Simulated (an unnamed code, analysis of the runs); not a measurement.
# Scatterers in a linear Cu chain, part 4 of 5

Wanted: T(E), conductance and thermopower of the chain with each of a few defects.

unnamed code; DFT PBEsol, plane waves, PAW; relaxation of a chain's period (the session's first sound run).

So far, transmission at the energy nearest the Fermi level, one spin: step 5 (transmission between the leads, 14 atoms, defect O placed …) 0.0318. Also conductance of the lead as this run defines it (G₀): step 3 (bands of the perfect wire) 1.11.

### Step 7. Transmission between the leads, 14 atoms, defect H set into the chain

This step: DFT PBEsol, plane waves, PAW; transmission of a junction in a chain (unnamed code).

The transmission is computed for this geometry in the same way.

The input, input.yaml:

```yaml
crystal:
  lattice:
    - [7.5, 0.0, 0.0]
    - [0.0, 7.5, 0.0]
    - [0.0, 0.0, 29.9605990277]
  atoms:
    - { symbol: Cu, position: [0.5, 0.5, 0.0] }
    - { symbol: Cu, position: [0.5, 0.5, 0.075275272] }
    - { symbol: Cu, position: [0.5, 0.5, 0.150550543] }
    - { symbol: Cu, position: [0.5, 0.5, 0.225825815] }
    - { symbol: Cu, position: [0.5, 0.5, 0.3002457536] }
    - { symbol: Cu, position: [0.5, 0.5, 0.3749852634] }
    - { symbol: Cu, position: [0.5, 0.5, 0.4499579314] }
    - { symbol: Cu, position: [0.5, 0.5, 0.550047496] }
    - { symbol: Cu, position: [0.5, 0.5, 0.6250189731] }
    - { symbol: Cu, position: [0.5, 0.5, 0.6997561075] }
    - { symbol: Cu, position: [0.5, 0.5, 0.774174185] }
    - { symbol: Cu, position: [0.5, 0.5, 0.849449457] }
    - { symbol: Cu, position: [0.5, 0.5, 0.924724728] }
    - { symbol: H, position: [0.5, 0.5, 0.500002876] }
kpoints:
  mp_grid: { grid: [1, 1, 5] }
scf:
  occupations: { method: fermi_dirac, width: 0.05 }
hamiltonian:
  xc: pbesol
output:
  transmission:
    e_range: [-2, 2]
    de: 0.035
    kmesh: [1, 1]
    reduced_basis: true
    leads: [[12, 0]]
  dos: { projected: true, e_range: [-4, 3] }
  write_potential: true
  write_density: true
  volumetric_format: npy
```

On the command line:

```bash
> dft run input.yaml --threads 4 --pin off --max-ram 8192MiB --backend cpu --events-out ev --progress --plain --runs-dir out
```

Numbers of over 12 decimals in the logs are rounded to 6 here.

What it wrote:

```text
Warning: the atoms were moved onto the symmetric positions of the space group found under crystal.symmetry.tolerance 1.0e-5 (fractional; no operation is sought that the atoms, as they stand in a round, miss by more than twice it, and no atom is moved by as much as it), and the run uses the moved positions. Before a round's move an operation carried an atom to 1.11e-4 Å from where it should land, the largest such dist [...]
[...]
Crystal: 14 atoms, lattice volume = 1685.284 Å³
Basis set: ecut = 420 eV, 32925 PW (Γ)
Bands: 149, of which v1, the nominal top of the filled ones, is band 124 counted from 1 (123 counted from 0)
Symmetry: 16 space group operations
[...]
k-points: 3 of 5
[...]
SCF iter   1: F=—  HF=-85638.960149 eV  |F-HF|=—  |Δ(HF+E_count)|=         —  Δρ=6.25e-3  dr2=1.11e0  ethr=1.77e-3  ⟨swp⟩=7.0  Hψ=1882  notcnv=0  defer=4
[...]
SCF iter  17: F=-85638.914538 eV  HF=-85638.914538 eV  |F-HF|=9.50e-8  |Δ(HF+E_count)|=   1.50e-8  Δρ=1.58e-6  dr2=5.34e-8  ethr=4.03e-11  ⟨swp⟩=11.7  Hψ=1816  notcnv=0
SCF 1 converged in 17 iterations: F = -85638.914538 eV  dr2 = 5.34e-8
[...]
transmission: 38 of 228 steps passed
transmission: 76 of 228 steps passed
[...]
transmission: 228 of 228 steps passed
[...]
SCF converged after 17 iterations
Free energy (F): -85638.914538 eV
[...]
Internal energy: -85638.738175 eV  (E = F + TS)
E sigma→0 (E₀):  -85638.826357 eV
Entropy (-TS):   -0.176363 eV (-12.597 meV/atom)
Fermi energy:    -3.322055 eV
[...]
--- Band table (eV) ---
  k-point 0: bands = [... 120 lower, -3.5206, -3.4760, -3.4148, -3.4148, -3.1589, -2.9066, -1.8633, -1.4102, ... 21 higher]
  k-point 1: bands = [... 120 lower, -3.5110, -3.4741, -3.4177, -3.4177, -3.2458, -2.8002, -1.9950, -1.2716, ... 21 higher]
  k-point 2: bands = [... 120 lower, -3.4964, -3.4715, -3.4232, -3.4232, -3.3719, -2.6384, -2.1872, -1.0677, ... 21 higher]
--- Transmission ---
  basis      : 497 plane waves across, 38 finite elements along
  points     : 1, standing for a mesh of 1 x 1
[...]
filled         : 56.8 meV over the level at which it is neutral
    channels       : 1.000000e0 a spin
[...]
junction   : crystal 0 to crystal 0, 0.43 to 28.13 Å
    transmission   : 6.957520e-1 a spin
[...]
conductance    : 9.7167e13 S/m² at 300 K (9.9499e13 on every other energy)
[...]
resistance     : 3.5001e-3 Ω µm² beyond half of each lead's own
```

The job ended after 65 s (4 threads of Arm Neoverse V1, shared host; peak memory 3.4 GiB).

This step gave:

- energy at zero smearing: -85638.8264 eV
- transmission at the energy nearest the Fermi level, one spin: 0.6958
- step of the lead's Hamiltonian: 15 meV
- conductance of the junction: 0.7054 G₀

The transmission, one spin by energy, zero at the Fermi level:

```tsv
energy (eV)	transmission, one spin
-2.000	0.670
-1.790	0.968
-1.615	1.29
-1.405	1.87
-1.370	1.91
-1.195	1.46
-0.985	1.33
-0.915	2.31
-0.845	2.74
-0.810	1.83
-0.600	1.18
-0.390	1.23
-0.215	1.10
-0.005	0.696
0.205	0.551
0.415	0.489
0.590	0.467
0.800	0.455
1.010	0.450
1.185	0.447
1.395	0.443
1.605	0.436
1.815	0.426
```

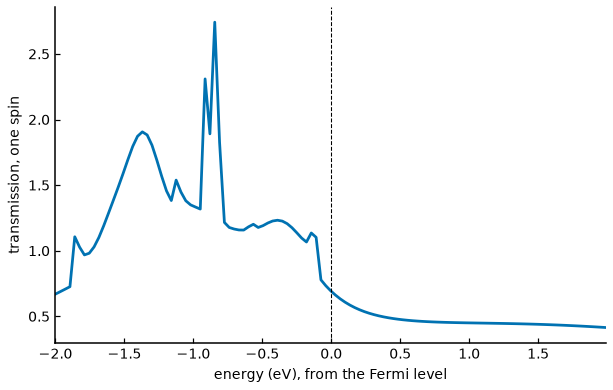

Transmission, one spin against energy.

Open channels of the lead, one spin against energy, zero at the Fermi level:

```tsv
energy (eV)	open channels of the lead, one spin
-2.000	1
-1.510	3
-0.985	4
-0.495	4
-0.005	1
0.485	1
1.010	1
1.500	1
```

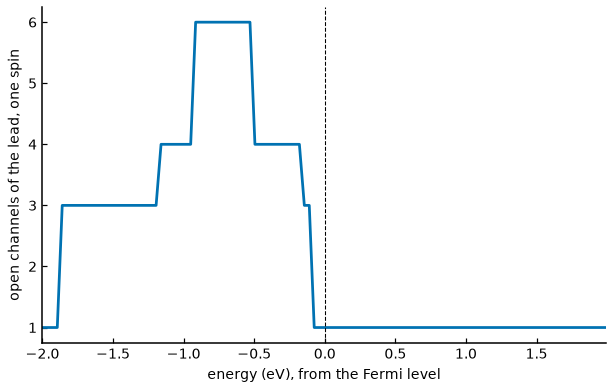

Open channels of the lead, one spin against energy.

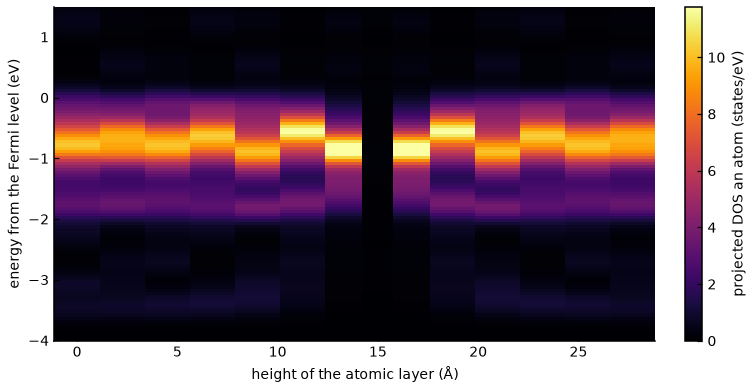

Projected DOS an atom over height of the atomic layer and energy from the Fermi level. Layers: Cu Cu Cu Cu Cu Cu Cu H Cu Cu Cu Cu Cu Cu (hydrogen named only where alone); broadened by a Gaussian of 0.15 eV, since few k-points sample the long cell.

The conductance is 0.705 G₀, with 1 channel a spin open in the lead. The lead's Hamiltonian steps by 15.0 meV, which the program lets pass, though it counts in the error estimate. The largest term of the program's error estimate is 18 %.

### Step 8. Landauer integrals, 14 atoms

This step: Landauer integrals over the computed T(E), interpolated linearly between its energies (analysis of the runs above).

Conductance and thermopower are moments of T(E) over the thermal window; sliding the window along E stands for a gate that leaves T(E) rigid.

This step gave:

```yaml
conductance_at_300_k_interpolated_from_t_e: 0.7030 G₀
thermopower_at_300_k: 14.63 μV/K
lorenz_number_over_l0: 1.062
```

T(E) held rigid; rough near sharp steps of T(E). Table of conductance at 300 K by shift of the leads' level:

```tsv
shift of the leads' level (eV)	conductance at 300 K (G₀)
-1.50	1.62
-1.25	1.64
-1.00	1.42
-0.75	1.33
-0.50	1.20
-0.25	1.14
0.00	0.703
0.25	0.534
0.50	0.477
0.75	0.457
1.00	0.451
1.25	0.446
1.50	0.439
```

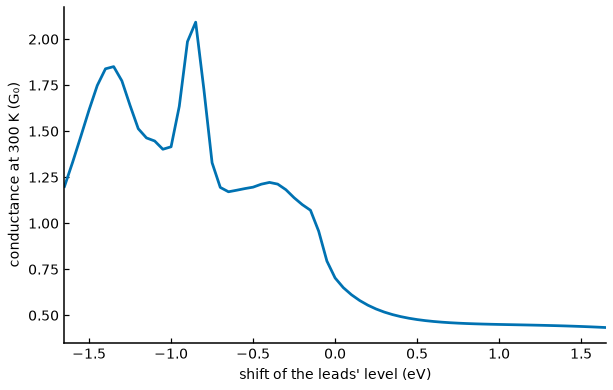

Conductance at 300 K, plotted against shift of the leads' level.

T(E) held rigid; rough near sharp steps of T(E). Thermopower at 300 K against shift of the leads' level:

```tsv
shift of the leads' level (eV)	thermopower at 300 K (μV/K)
-1.50	-12.5
-1.25	11.7
-1.00	-10.7
-0.75	27.6
-0.50	-1.50
-0.25	5.42
0.00	14.6
0.25	5.13
0.50	1.98
0.75	0.699
1.00	0.307
1.25	0.332
1.50	0.553
```

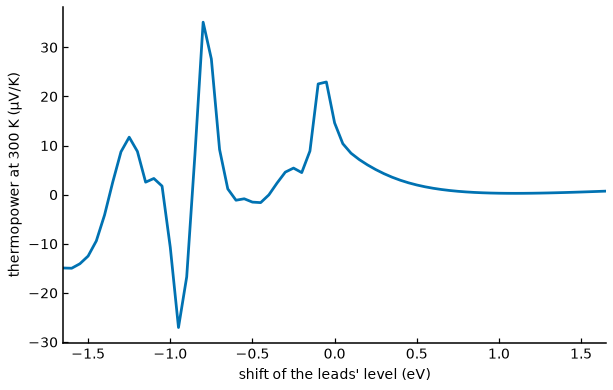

Thermopower at 300 K, plotted against shift of the leads' level.

The two levels move by half the bias each and T(E) is held rigid. Current from the zero-bias T(E) against bias:

```tsv
bias (V)	current from the zero-bias T(E) (μA)
0.000	0
0.100	5.50
0.200	11.3
0.300	17.6
0.400	24.0
0.500	30.4
0.600	37.0
0.700	43.6
0.800	50.3
0.900	56.9
1.000	63.4
1.100	69.8
1.200	76.3
1.300	82.6
1.400	89.0
1.500	95.6
1.600	103
1.700	112
1.800	122
1.900	131
2.000	139
```

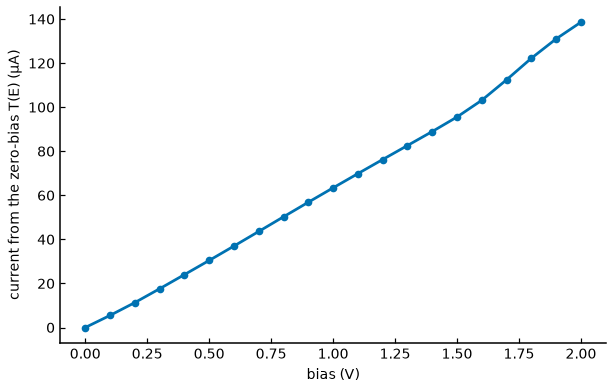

Current from the zero-bias T(E) against bias.

By hand, Mott's formula: S = −(π²k²T/3e) d ln T/dE, and π²k²T/3e = 7.33 μV/K × eV at 300 K. The computed T is 0.778 at -0.075 eV and 0.633 at +0.065 eV, so d ln T/dE ≈ -1.47 per eV and S ≈ 10.8 μV/K, against 14.6 from the integrals. The two differ since ln T is not straight over the thermal window.

The thermopower is 14.6 μV/K. The Lorenz ratio is 1.06, where the Wiedemann-Franz law gives 1. Moving the level by up to 0.1 eV either way gives 8.4 to 23 μV/K.

### Step 9. Transmission between the leads, 13 atoms, defect one atom moved sideways, not relaxed

This step: DFT PBEsol, plane waves, PAW; transmission of a junction in a chain (unnamed code).

System of this step: linear Cu chain, one atom moved sideways, not relaxed. The cell holds 13 atoms: 13 Cu. Its edges and angles: a = 7.500 Å, b = 7.500 Å, c = 29.319 Å, α = 90.0°, β = 90.0°, γ = 90.0°. Regions: held atoms, 8 atoms (8 Cu); free atoms, 5 atoms (5 Cu). Vacuum lies along a and b. The structure's axis is c.

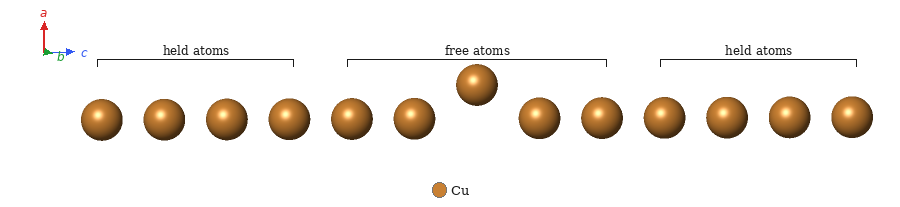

The cell of this step (copper orange).

The transmission is computed for this geometry in the same way.

input.yaml, the sections that differ from step 7:

```yaml
crystal:
  lattice:
    - [7.5, 0.0, 0.0]
    - [0.0, 7.5, 0.0]
    - [0.0, 0.0, 29.3187990277]
  atoms:
    - { symbol: Cu, position: [0.5, 0.5, 0.0] }
    - { symbol: Cu, position: [0.5, 0.5, 0.076923077] }
    - { symbol: Cu, position: [0.5, 0.5, 0.153846154] }
    - { symbol: Cu, position: [0.5, 0.5, 0.230769231] }
    - { symbol: Cu, position: [0.5, 0.5, 0.307692308] }
    - { symbol: Cu, position: [0.5, 0.5, 0.384615385] }
    - { symbol: Cu, position: [0.66, 0.5, 0.461538462] }
    - { symbol: Cu, position: [0.5, 0.5, 0.538461538] }
    - { symbol: Cu, position: [0.5, 0.5, 0.615384615] }
    - { symbol: Cu, position: [0.5, 0.5, 0.692307692] }
    - { symbol: Cu, position: [0.5, 0.5, 0.769230769] }
    - { symbol: Cu, position: [0.5, 0.5, 0.846153846] }
    - { symbol: Cu, position: [0.5, 0.5, 0.923076923] }
# kpoints, scf, hamiltonian, output: as in step 7
```

What it wrote:

```text
[...]
Crystal: 13 atoms, lattice volume = 1649.182 Å³
Basis set: ecut = 420 eV, 32305 PW (Γ)
Bands: 149, of which v1, the nominal top of the filled ones, is band 124 counted from 1 (123 counted from 0)
Symmetry: 4 space group operations
[...]
k-points: 3 of 5
[...]
SCF iter   1: F=—  HF=-85622.957219 eV  |F-HF|=—  |Δ(HF+E_count)|=         —  Δρ=4.50e-3  dr2=1.73e-1  ethr=1.77e-3  ⟨swp⟩=7.7  Hψ=1939  notcnv=0  defer=20
[...]
SCF iter  13: F=-85622.968391 eV  HF=-85622.968391 eV  |F-HF|=2.77e-8  |Δ(HF+E_count)|=   2.49e-7  Δρ=2.38e-6  dr2=8.59e-8  ethr=4.05e-11  ⟨swp⟩=10.7  Hψ=1896  notcnv=0
SCF 1 converged in 13 iterations: F = -85622.968391 eV  dr2 = 8.59e-8
[...]
transmission: 37 of 222 steps passed
transmission: 74 of 222 steps passed
[...]
transmission: 222 of 222 steps passed
[...]
SCF converged after 13 iterations
Free energy (F): -85622.968391 eV
[...]
Internal energy: -85622.795033 eV  (E = F + TS)
E sigma→0 (E₀):  -85622.881712 eV
Entropy (-TS):   -0.173359 eV (-13.335 meV/atom)
Fermi energy:    -3.259517 eV
[...]
--- Band table (eV) ---
  k-point 0: bands = [... 120 lower, -3.4224, -3.4028, -3.3634, -3.3494, -2.7225, -2.6354, -1.3385, -1.0484, ... 21 higher]
  k-point 1: bands = [... 120 lower, -3.4150, -3.4019, -3.3591, -3.3522, -2.9173, -2.4180, -1.5337, -0.8667, ... 21 higher]
  k-point 2: bands = [... 120 lower, -3.4088, -3.3687, -3.3576, -3.2917, -3.1217, -2.1559, -1.8108, -0.6557, ... 21 higher]
--- Transmission ---
  basis      : 497 plane waves across, 37 finite elements along
  points     : 1, standing for a mesh of 1 x 1
[...]
filled         : 43.8 meV over the level at which it is neutral
    channels       : 1.000000e0 a spin
[...]
junction   : crystal 0 to crystal 0, -0.43 to 26.63 Å
    transmission   : 9.999591e-1 a spin
[...]
conductance    : 1.3808e14 S/m² at 300 K (1.3961e14 on every other energy)
[...]
resistance     : 7.4028e-4 Ω µm² beyond half of each lead's own
```

Wall time 77 s (4 threads); peak memory 3.1 GiB; 4.8 min of CPU time.

Numbers from this step:

* energy at zero smearing: -85622.8817 eV
* transmission at the energy nearest the Fermi level, one spin: 1.0000
* step of the lead's Hamiltonian: 1 meV
* conductance of the junction: 1.002 G₀

Transmission, one spin against energy, zero at the Fermi level:

```tsv
energy (eV)	transmission, one spin
-2.000	0.647
-1.790	0.901
-1.615	0.947
-1.405	0.947
-1.195	1.00
-0.985	2.41
-0.810	3.26
-0.740	3.49
-0.600	2.87
-0.390	1.30
-0.215	1.22
-0.005	1.000
0.205	0.988
0.415	0.970
0.590	0.951
0.800	0.926
1.010	0.899
1.185	0.875
1.395	0.844
1.605	0.809
1.815	0.770
```

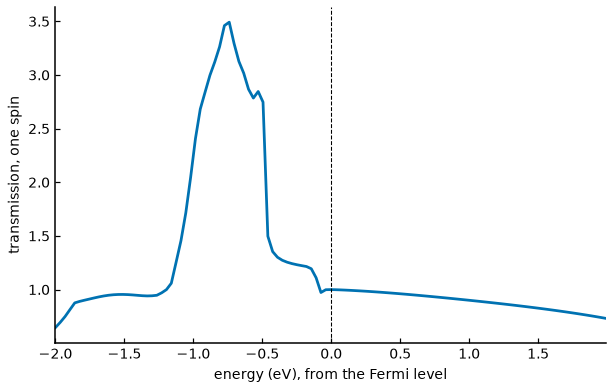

Transmission, one spin against energy.

The open channels of the lead, one spin by energy, zero at the Fermi level:

```tsv
energy (eV)	open channels of the lead, one spin
-2.000	1
-1.790	3
-1.615	3
-1.405	3
-1.195	3
-0.985	4
-0.810	6
-0.600	6
-0.390	4
-0.215	4
-0.005	1
0.205	1
0.415	1
0.590	1
0.800	1
1.010	1
1.185	1
1.395	1
1.605	1
1.815	1
```

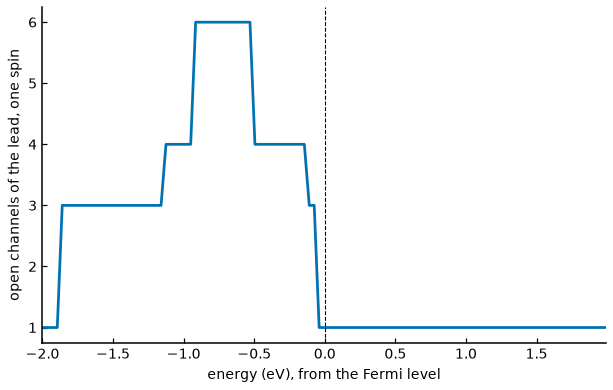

Open channels of the lead, one spin against energy.

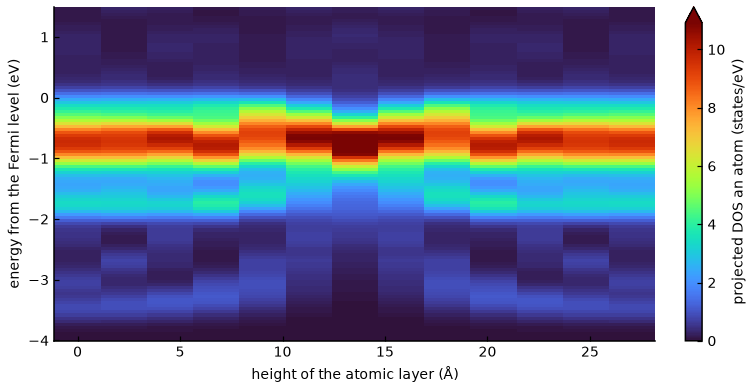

Projected DOS an atom over height of the atomic layer and energy from the Fermi level. Layers: Cu Cu Cu Cu Cu Cu Cu Cu Cu Cu Cu Cu Cu (hydrogen named only where alone); broadened by a Gaussian of 0.15 eV, since few k-points sample the long cell.

The conductance is 1.00 G₀, with 1 channel a spin open in the lead. The lead's Hamiltonian steps by 1.0 meV, which the program lets pass, though it counts in the error estimate.

### Step 10. Conductance and thermopower from T(E), 13 atoms

This step: Landauer integrals over the computed T(E), interpolated linearly between its energies (analysis of the runs above).

This step gave:

| Item | Value |
| --- | --- |
| conductance at 300 K, interpolated from T(E) | 1.001 G₀ |
| thermopower at 300 K | 1.257 μV/K |
| Lorenz number over L0 | 1.020 |

T(E) held rigid; rough near sharp steps of T(E). Conductance at 300 K against shift of the leads' level:

```tsv
shift of the leads' level (eV)	conductance at 300 K (G₀)
-1.6	0.948
-1.4	0.947
-1.2	1.03
-1.0	2.23
-0.8	3.29
-0.6	2.90
-0.4	1.40
-0.2	1.21
0.0	1.00
0.2	0.989
0.4	0.971
0.6	0.950
0.8	0.926
1.0	0.900
1.2	0.873
1.4	0.843
1.6	0.810
```

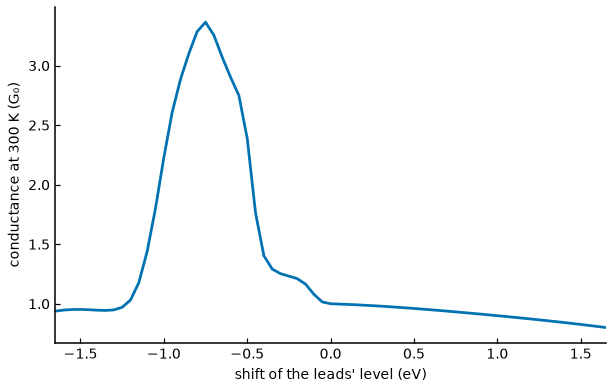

Conductance at 300 K against shift of the leads' level.

T(E) held rigid; rough near sharp steps of T(E). Thermopower at 300 K against shift of the leads' level:

```tsv
shift of the leads' level (eV)	thermopower at 300 K (μV/K)
-1.50	0.134
-1.25	-6.30
-1.00	-26.7
-0.75	0.713
-0.50	31.3
-0.25	2.58
0.00	1.26
0.25	0.600
0.50	0.809
0.75	0.959
1.00	1.08
1.25	1.24
1.50	1.46
```

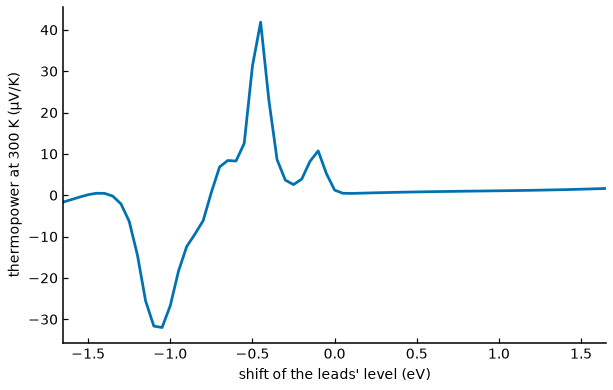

Thermopower at 300 K against shift of the leads' level.

The two levels move by half the bias each and T(E) is held rigid. Current from the zero-bias T(E) against bias:

```tsv
bias (V)	current from the zero-bias T(E) (μA)
0.000	0
0.100	7.77
0.200	15.7
0.300	23.9
0.400	32.3
0.500	40.9
0.600	49.5
0.700	58.2
0.800	67.2
0.900	76.9
1.000	88.7
1.100	102
1.200	117
1.300	132
1.400	148
1.500	165
1.600	181
1.700	197
1.800	212
1.900	227
2.000	240
```

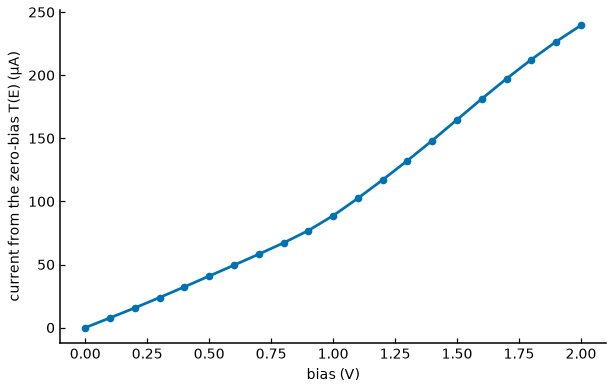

Current from the zero-bias T(E), plotted against bias.

The thermopower is 1.26 μV/K. The Lorenz ratio is 1.02, where the Wiedemann-Franz law gives 1. Moving the level by up to 0.1 eV either way gives 0.44 to 11 μV/K.

(Continued in part 5 of 5.)

[Logs are printed without paths, hosts, clocks, repeated set-up lines and the standing remarks that a program may print on its own settings, such as how far it seeks lower states.]

[Hosts, paths, dates, database ids (printed as entryN), source tags and the programs' standing remarks are cut or masked in the printed files.]
